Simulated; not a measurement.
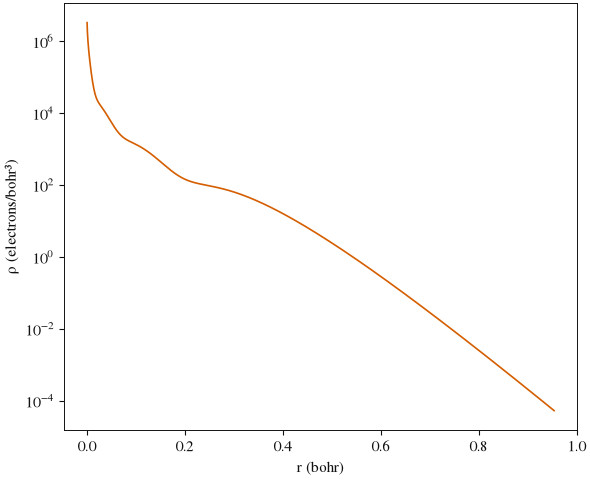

System: the Am⁵²⁺ ion, configuration [Kr] 4d7 (high spin). Method: scalar-relativistic Kohn-Sham, Slater X-alpha with alpha = 0.854, spin-polarised, spherical densities, point nucleus; computed with the in-house radial solver.

The plot shows the electron density ρ(r) on a logarithmic scale.

Question: Read the plot.

Answer: The density falls from 3.3×10⁶ electrons/bohr³ at the inner end (r = 0.00053 bohr) to 0.001 at r = 0.838 bohr, a common measure of the size of an atom or ion. The steps in the slope mark the shells; the radial density has its minima at 0.016, 0.072 and 0.22 bohr.

The run behind this took 0.2 s of wall time on one thread (processor not recorded).
